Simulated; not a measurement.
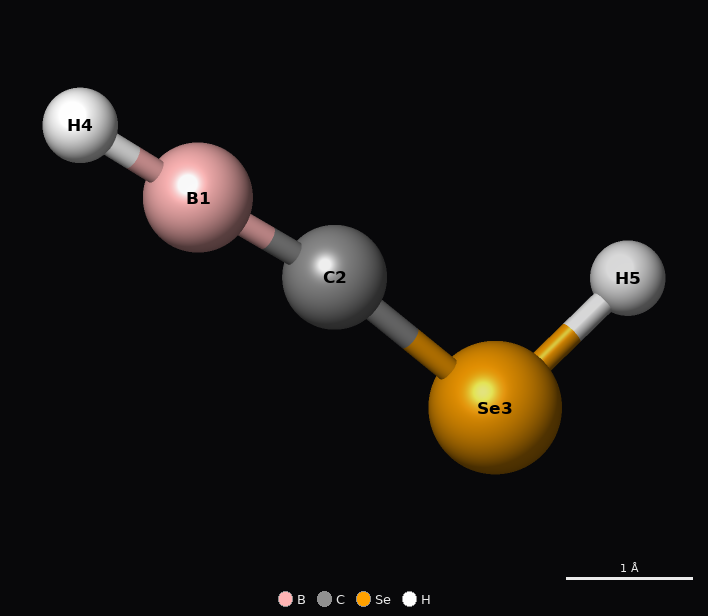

Orthographic view with a scale bar. State: neutral, doublet. Computed geometry: PBE-D4/def2-SVP optimisation. No frequency run is at hand to confirm it as a minimum.

Give an XYZ file in the frame of the picture: x to the right, y up, z towards the viewer, origin at the mean of the atomic positions.

```xyz
5
CH2BSe
B   -1.19   0.47   0.56
C   -0.10  -0.16   0.02
Se   1.18  -1.20  -0.64
H   -2.12   1.05   1.02
H    2.23  -0.17  -0.97
```

Timing: the calculation behind this (5 atoms in its input) took 14 s on 2 threads of Arm Neoverse V1. The host was shared, so the time is rough. The program was a development build.
